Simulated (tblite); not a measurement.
# Frequency calculation, with input and output: C2H7F2Ge2

- system: C2H7F2Ge2, multiplicity 2
- method: GFN2-xTB harmonic vibrations, gas phase (tblite 0.8.0)

It belongs to a series of runs on one base structure; here: H removed from Ge.

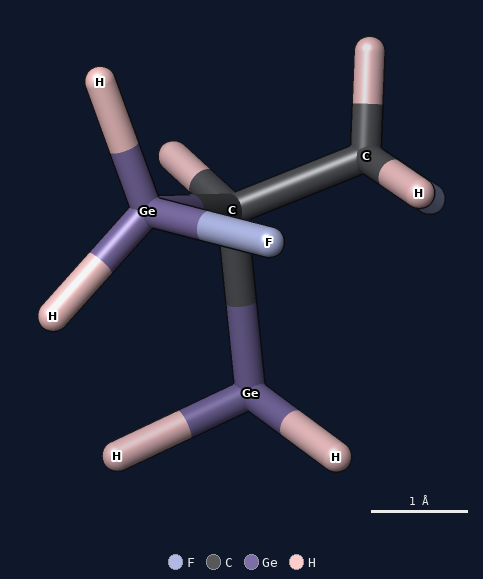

The structure as given in the input (stick view, seen at a tilt). Sticks mark near contacts. Bond lengths as drawn: C–C 1.51 Å, C–F 1.39 Å, C–Ge 1.97 to 2.04 Å, C–H 1.09 Å, F–Ge 1.75 Å and Ge–H 1.50 to 1.58 Å.

Results in brief

```csv
quantity,value
outcome,converged
total energy,−575.6967 eV
zero-point energy,46.0480 kcal/mol
hardware,"1 CPU thread, shared host"
peak memory,0.18 GiB
```

The input
```
{"job": {"kind": "ir", "xc": "GFN2-xTB", "basis": "xTB"}, "charge": 0, "multiplicity": 2}
F      0.828361     2.386046    -0.313506
C     -0.270338     1.545463    -0.191663
C      0.144506     0.173185    -0.659613
Ge     2.019809    -0.116272     0.078430
Ge    -1.035514    -1.258823     0.004312
F     -1.523177    -0.748870     1.605378
H     -0.535380     1.548533     0.869584
H     -1.075474     1.993313    -0.783261
H      0.178970     0.140271    -1.749375
H      1.819158    -0.023375     1.622740
H      2.246421    -1.669888    -0.077714
H     -0.422477    -2.606419     0.267366
H     -2.379254    -1.362677    -0.690405
```

The first line tells a small driver script what to run in tblite; the rest is the geometry in Å.

Command:
```bash
OMP_NUM_THREADS=1 python <driver script> task.json out
```

What the program printed
```
mode    cm-1     km/mol
  1      15.7      2.98
  2      79.2      4.78
  3      82.4      1.00
  4     121.4      4.60
  5     137.3      5.29
  6     171.2      6.96
  7     264.8     13.79
  8     356.2     22.03
  9     385.1     19.58
 10     470.1     96.74
 11     480.8     90.60
 12     552.4     56.61
 13     561.0     10.94
 14     605.6     18.39
 15     651.3     59.52
 16     714.0    135.74
 17     769.6    209.58
 18     811.7    299.51
 19     935.1     21.67
 20     968.3     56.16
 21    1028.1     50.45
 22    1072.4     47.44
 23    1177.5     10.37
 24    1235.7      6.73
 25    1317.1      7.22
 26    1444.2      3.32
 27    1495.0    383.27
 28    1666.4    687.45
 29    1850.6    383.51
 30    1964.2    403.56
 31    2931.5     23.41
 32    2942.5     32.98
 33    2952.3     21.98
```

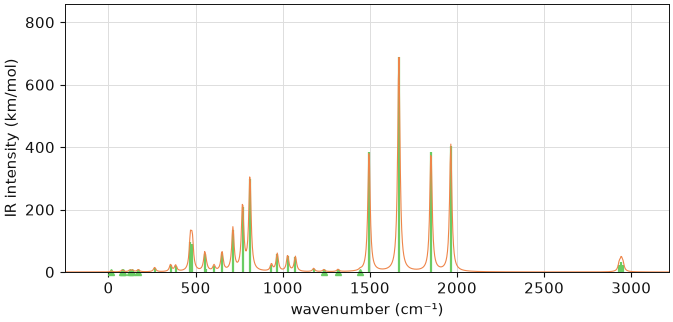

Harmonic infrared spectrum, unscaled: sticks (degenerate modes added up, dark ones marked on the axis) with a Lorentzian envelope of 16 cm⁻¹ full width, scaled to the tallest stick. 33 modes from 16 to 2952 cm⁻¹, none imaginary. The strongest line is at 1666 cm⁻¹ (687 km/mol).

The GFN2-xTB harmonic vibrations run behind this (13 atoms in its input) took 0.47 s (wall time) on one thread of Intel Xeon at 2.6 GHz. The machine was shared with other jobs, which can slow a run.
